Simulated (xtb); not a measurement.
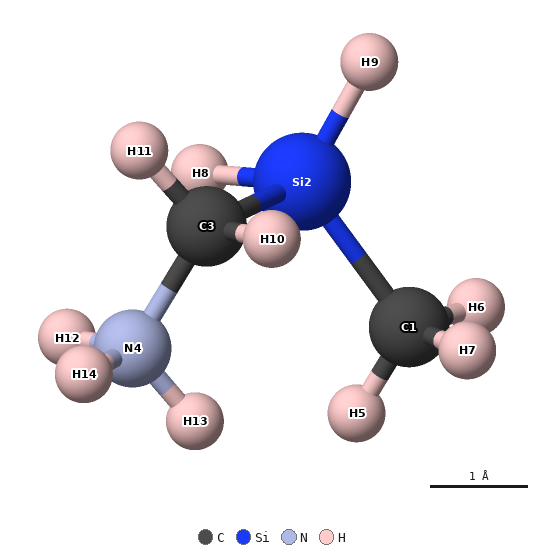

*The input geometry (ball-and-stick view, seen at a tilt; atoms are numbered from 1 in the order of the input).*

Bond lengths as drawn: C–H 1.09 Å, C–N 1.49 Å, C–Si 1.90 to 1.96 Å, H–N 1.03 Å and H–Si 1.45 to 1.47 Å.

Energy and gradient calculation of C2H10NSi (charge +1)

System: C2H10NSi, charge +1, multiplicity 3, SMILES C[SiH2]C[NH3+].
Method: GFN0-xTB (xtb 6.7.1).

The geometry is that of the parent species in another charge or spin state. The geometry comes from this level: GFN2-xTB.

### Log
```
* xtb version 6.7.1
   ID    Z sym.   atoms
    1    6 C      1, 3
    2   14 Si     2
    3    7 N      4
    4    1 H      5-14

           -------------------------------------------------
          |                Calculation Setup                |
           -------------------------------------------------

          program call               : xtb start.xyz --chrg 1 -u 2 --gfn 0 --grad
          coordinate file            : start.xyz
          omp threads                :                     1

           -------------------------------------------------
          |                 G F N 0 - x T B                 |
           -------------------------------------------------

      * Hamiltonian:
        H0-scaling (s, p, d)           2.000000    2.486800    2.270000
        zeta-weighting                 1.000000
      * Dispersion:
        s8                             2.850000
        a1                             0.800000
        a2                             4.600000
        s9                             0.000000
      * Repulsion:
        kExp                           1.500000
        rExp                           1.000000
      * Coulomb:
        alpha                          0.000000
        third order                    atomic
        anisotropic                    false
      * Polar bond correction:
        rad-shift                      0.053700
        strength                      -0.012900
        en-exp                         3.484700
        en-scale                       0.509700

          ...................................................
          :                      SETUP                      :
          :.................................................:
          :  # basis functions                  42          :
          :  # atomic orbitals                  41          :
          :  # shells                           29          :
          :  # electrons                        26          :
          :  electronic temp.          300.0000000     K    :
          :  accuracy                    1.0000000          :
          :  -> integral cutoff          0.2500000E+02      :
          :  -> integral neglect         0.1000000E-07      :
          ...................................................
  Checking positiv definite overlap ...  done.

         #    Occupation            Energy/Eh            Energy/eV
      -------------------------------------------------------------
         1        2.0000           -0.7026634             -19.1204
       ...           ...                  ...                  ...
         8        2.0000           -0.5284517             -14.3799
         9        2.0000           -0.5249653             -14.2850
        10        2.0000           -0.5103058             -13.8861
        11        2.0000           -0.4773264             -12.9887
        12        1.9999           -0.4484505             -12.2030
        13        1.0001           -0.4302379             -11.7074
        14        0.9610           -0.2305439              -6.2734 (HOMO)
        15        0.0390           -0.2244566              -6.1078 (LUMO)
        16        0.0000           -0.2125144              -5.7828
        17                         -0.1881679              -5.1203
        18                         -0.1557918              -4.2393
        19                         -0.1379232              -3.7531
       ...                                ...                  ...
        41                          0.9076574              24.6986
      -------------------------------------------------------------
                  HL-Gap            0.0060873 Eh            0.1656 eV
             Fermi-level            0.0000000 Eh            0.0000 eV

 EHT (total)                   0 d,  0 h,  0 min,  0.003 sec
 EHT setup                      ...        0 min,  0.000 sec (  2.596%)
 Coordination number            ...        0 min,  0.000 sec (  1.322%)
 EEQ model density              ...        0 min,  0.000 sec (  1.313%)
 D4 Dispersion                  ...        0 min,  0.000 sec (  4.473%)
 Integral evaluation            ...        0 min,  0.001 sec ( 28.442%)
 Cholesky factorization         ...        0 min,  0.000 sec (  1.180%)
 Zeroth order Hamiltonian       ...        0 min,  0.000 sec (  9.668%)
 Gradient calculation           ...        0 min,  0.002 sec ( 47.062%)

         :::::::::::::::::::::::::::::::::::::::::::::::::::::
         ::                     SUMMARY                     ::
         :::::::::::::::::::::::::::::::::::::::::::::::::::::
         :: total energy             -12.649762420181 Eh    ::
         :: gradient norm              0.137156014959 Eh/a0 ::
         :: HOMO-LUMO gap              0.165644261951 eV    ::
         ::.................................................::
         :: H0 energy                -14.068075288879 Eh    ::
         :: repulsion energy           0.201259591349 Eh    ::
         :: electrostat energy         1.232599555944 Eh    ::
         :: -> Gsolv                   0.000000000000 Eh    ::
         ::    -> Gsasa                0.000000000000 Eh    ::
         ::    -> Gshift               0.000000000000 Eh    ::
         :: dispersion energy         -0.002861208038 Eh    ::
         :: short-range corr.         -0.012685070557 Eh    ::
         :: add. restraining           0.000000000000 Eh    ::
         :: total charge               1.000000000000 e     ::
         :::::::::::::::::::::::::::::::::::::::::::::::::::::

           -------------------------------------------------
          |                Property Printout                |
           -------------------------------------------------

    * Orbital Energies and Occupations

         #    Occupation            Energy/Eh            Energy/eV
      -------------------------------------------------------------
         1        2.0000           -0.7026634             -19.1204
         2        2.0000           -0.6346940             -17.2709
         3        2.0000           -0.6142911             -16.7157
         4        2.0000           -0.5899566             -16.0535
         5        2.0000           -0.5750026             -15.6466
         6        2.0000           -0.5636732             -15.3383
         7        2.0000           -0.5338284             -14.5262
         8        2.0000           -0.5284517             -14.3799
         9        2.0000           -0.5249653             -14.2850
        10        2.0000           -0.5103058             -13.8861
        11        2.0000           -0.4773264             -12.9887
        12        1.9999           -0.4484505             -12.2030
        13        1.0001           -0.4302379             -11.7074
        14        0.9610           -0.2305439              -6.2734 (HOMO)
        15        0.0390           -0.2244566              -6.1078 (LUMO)
        16        0.0000           -0.2125144              -5.7828
        17                         -0.1881679              -5.1203
        18                         -0.1557918              -4.2393
        19                         -0.1379232              -3.7531
        20                         -0.1372057              -3.7336
        21                         -0.1107228              -3.0129
        22                         -0.1044112              -2.8412
        23                         -0.0957832              -2.6064
        24                         -0.0921302              -2.5070
        25                         -0.0796881              -2.1684
       ...                                ...                  ...
        41                          0.9076574              24.6986
      -------------------------------------------------------------
                  HL-Gap            0.0060873 Eh            0.1656 eV
             Fermi-level            0.0000000 Eh            0.0000 eV

     #   Z          covCN         q      C6AA      α(0)
     1   6 C        3.650    -0.689    43.303     9.556
     2  14 Si       3.583     0.557   136.412    21.668
     3   6 C        3.617    -0.128    26.157     7.455
     4   7 N        3.488    -1.216    63.010    11.886
     5   1 H        0.925     0.262     0.834     1.428
     6   1 H        0.925     0.278     0.777     1.378
     7   1 H        0.925     0.267     0.815     1.412
     8   1 H        0.917     0.005     2.978     2.699
     9   1 H        0.921    -0.002     3.090     2.749
    10   1 H        0.925     0.192     1.139     1.669
    11   1 H        0.925     0.197     1.114     1.651
    12   1 H        0.859     0.421     0.443     1.043
    13   1 H        0.859     0.408     0.465     1.069
    14   1 H        0.859     0.448     0.401     0.991

 Mol. C6AA /au·bohr⁶  :       1711.331110
 Mol. C8AA /au·bohr⁸  :      54363.617149
 Mol. α(0) /au        :         66.653659

Wiberg/Mayer (AO) data.
largest (>0.10) Wiberg bond orders for each atom

 ---------------------------------------------------------------------------
     #   Z sym  total        # sym  WBO       # sym  WBO       # sym  WBO
 ---------------------------------------------------------------------------
     1   6 C    3.925 --     7 H    0.955     5 H    0.952     6 H    0.948
                             2 Si   0.884     3 C    0.122
     2  14 Si   3.387 --     9 H    0.890     1 C    0.884     8 H    0.868
                             3 C    0.506
     3   6 C    3.583 --     4 N    0.989    11 H    0.958    10 H    0.957
                             2 Si   0.506     1 C    0.122
     4   7 N    3.877 --     3 C    0.989    12 H    0.964    13 H    0.961
                            14 H    0.939
     5   1 H    0.983 --     1 C    0.952
     6   1 H    1.016 --     1 C    0.948
     7   1 H    0.989 --     1 C    0.955
     8   1 H    0.913 --     2 Si   0.868
     9   1 H    0.926 --     2 Si   0.890
    10   1 H    1.001 --     3 C    0.957
    11   1 H    0.997 --     3 C    0.958
    12   1 H    0.972 --     4 N    0.964
    13   1 H    0.982 --     4 N    0.961
    14   1 H    0.964 --     4 N    0.939
 ---------------------------------------------------------------------------

Topologies differ in total number of bonds
Writing topology from bond orders to xtbtopo.mol

 dipole moment from electron density (au)
     X       Y       Z
   1.7760   0.5956  -4.1127  total (Debye):   11.487

           -------------------------------------------------
          | TOTAL ENERGY              -12.649762420181 Eh   |
          | GRADIENT NORM               0.137156014959 Eh/α |
          | HOMO-LUMO GAP               0.165644261951 eV   |
           -------------------------------------------------

------------------------------------------------------------------------
------------------------------------------------------------------------
 total:
 *  cpu-time:     0 d,  0 h,  0 min,  0.014 sec
 * ratio c/w:     0.998 speedup
 SCF:
 *  cpu-time:     0 d,  0 h,  0 min,  0.004 sec
 * ratio c/w:     1.000 speedup
```

### Standard error
```
normal termination of xtb
```

The run was set up as follows.

### Input (start.xyz)
```
14

C     -1.150530     1.016180     1.069450
Si    -0.275000    -0.664480     1.068500
C      1.107600    -0.464740    -0.307440
N      0.512180    -0.115260    -1.630310
H     -1.730730     1.209520     0.168290
H     -1.854730     1.061810     1.895030
H     -0.456020     1.842330     1.209040
H     -1.131850    -1.717270     0.511720
H      0.414640    -1.009790     2.298850
H      1.811900     0.318720    -0.037510
H      1.679260    -1.381820    -0.423880
H     -0.124670    -0.863300    -1.929740
H     -0.031350     0.751550    -1.536760
H      1.229290     0.016560    -2.355250
```

Launched with:
```bash
xtb start.xyz --chrg 1 -u 2 --gfn 0 --grad > run.log
```

### Key numbers

- outcome: converged
- electrons treated: 26
- total energy: −12.649762 hartree
- dispersion energy: −0.002861 hartree
- basis functions: 42
- largest force: 4.808 eV/Å
- hardware: 1 thread of Intel Xeon (Sapphire Rapids), 288 GiB of memory available, shared host
- peak memory: 0.068 GiB
